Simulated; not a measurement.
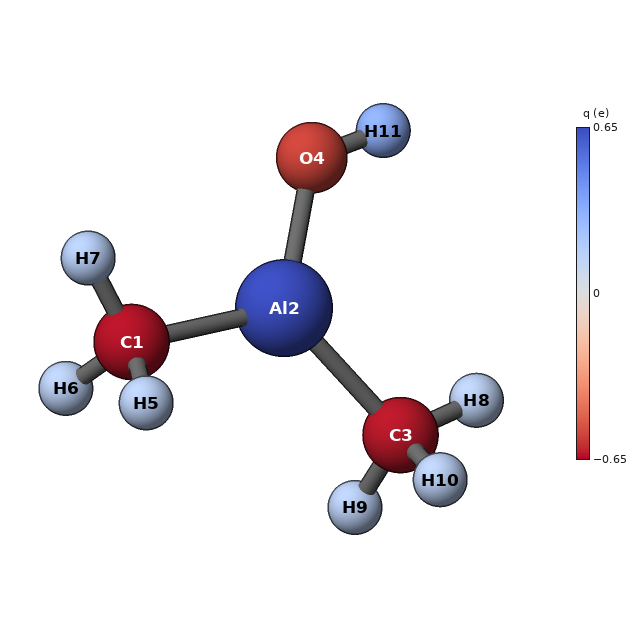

Atoms are coloured by their Mulliken charges. The geometry was computed by an optimisation with PBE0-D4/def2-TZVP. No frequency run is at hand to confirm it as a minimum. Level of theory: RKS PBE0-D4/def2-TZVP.

Give the Mulliken charges atom by atom.

```csv
atom,value (e)
C1,−0.63
Al2,0.64
C3,−0.62
O4,−0.55
H5,0.14
H6,0.14
H7,0.15
H8,0.14
H9,0.14
H10,0.14
H11,0.31
```

Mulliken values depend strongly on the basis set and can even reverse the polarity of a bond.

The PBE0-D4/def2-TZVP relaxation behind this (11 atoms in its input) needed 16 s (wall time) on one NVIDIA H100 GPU, with 2 threads of AMD EPYC 7R13. The host and GPU were shared with other jobs. The program was a development build.
